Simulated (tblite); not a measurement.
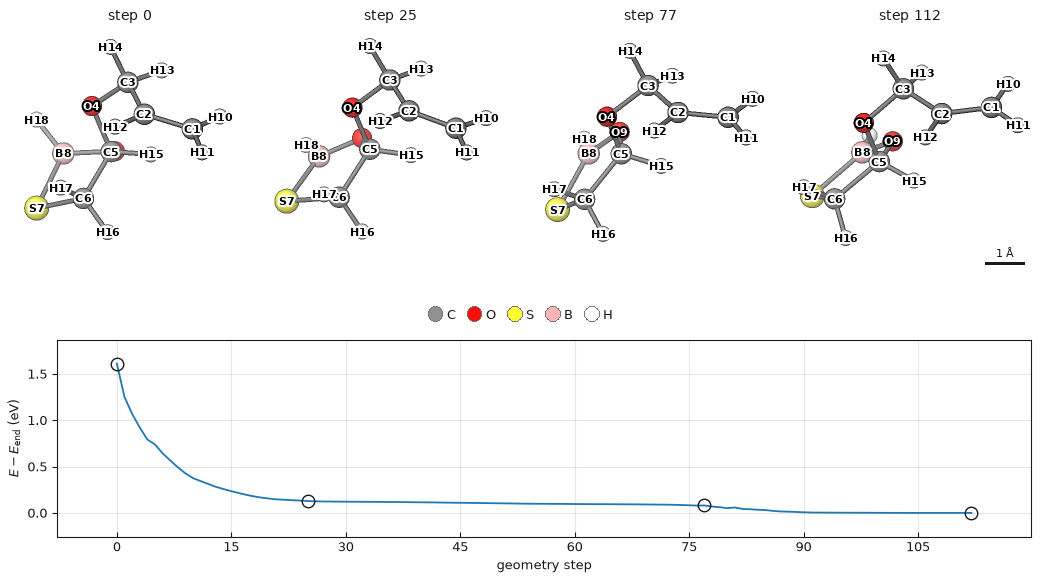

Frames of a relaxation of C₅H₉BO₂S, marked on the history of the run. Style: ball-and-stick. Shown from a free direction.

Theory: tblite 0.8.0, GFN2-xTB geometry optimisation, gas phase. 

### What happens along the run?

The energy falls by 1.611 eV in 112 geometry steps. The atom that moves furthest after the best rigid fit is H18 (1.62 Å). Largest moves by element: H 1.62 Å, O 0.88 Å, C 0.79 Å, S 0.69 Å, B 0.50 Å. Near-neighbour distances that change, for instance: B8–O9 1.466 → 1.336 Å, S7–B8 1.905 → 1.787 Å, C5–O9 1.373 → 1.411 Å, C5–C6 1.499 → 1.537 Å. Among the angles between lasting bonds that change: S7–B8–O9 99.3° → 113.6°, C5–O9–B8 108.3° → 117.1°, O9–B8–H18 128.7° → 121.2°. Groups turn about O4–C5 by about 50°, C5–O9 by about 45°, C5–C6 by about 20°. From step 0 to 25: H18 moves most (1.00 Å), energy −1.482 eV. From step 25 to 77: H17 moves most (0.91 Å), energy −0.048 eV. From step 77 to 112: H18 moves most (0.70 Å), energy −0.081 eV.

Time and hardware: the GFN2-xTB geometry optimisation behind this (18 atoms in its input) took 2.8 s of wall time on one thread of Intel Xeon at 2.5 GHz, with a peak memory of 0.18 GiB. The host was shared, so the time is rough.
